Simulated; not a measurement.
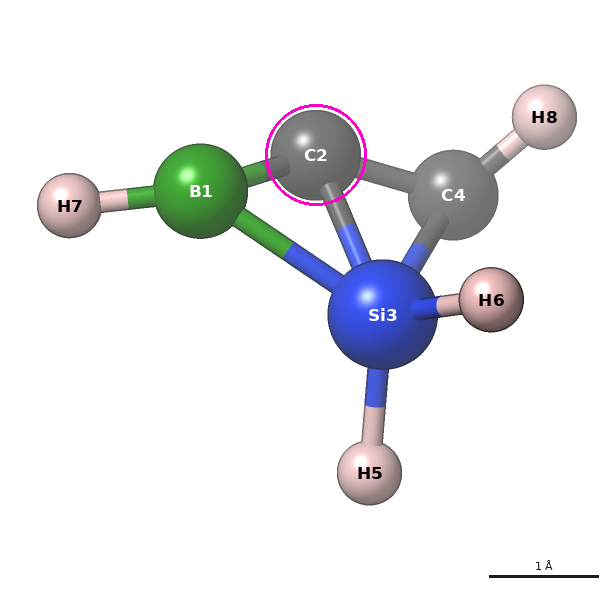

Orthographic view. Depth is shown by fading: the farther an atom, the more it takes the colour of the background. State: charge −1, singlet. Computed geometry: PBE-D4/def2-SVPD optimisation. No frequency run is at hand to confirm it as a minimum.

Which atoms are bonded to the circled atom?

Answer. The circled atom is C2; it is bonded to B1, Si3, C4.

Of B1 and C2, which is nearer the viewer?

Answer. B1; the bond to C2 points away from the viewer, so it looks shorter than its 1.44 Å.

Which atom is nearest the viewer?

Answer. H6, 1.6 Å in front of the mean position.

Which two atoms are farthest apart in space?

Answer. H7 and H8, 4.60 Å.

Run time: the run behind this (8 atoms in its input) took 8.5 s of wall time on 2 threads of Intel Xeon 6975P-C. The host was shared, and the program was a development build.
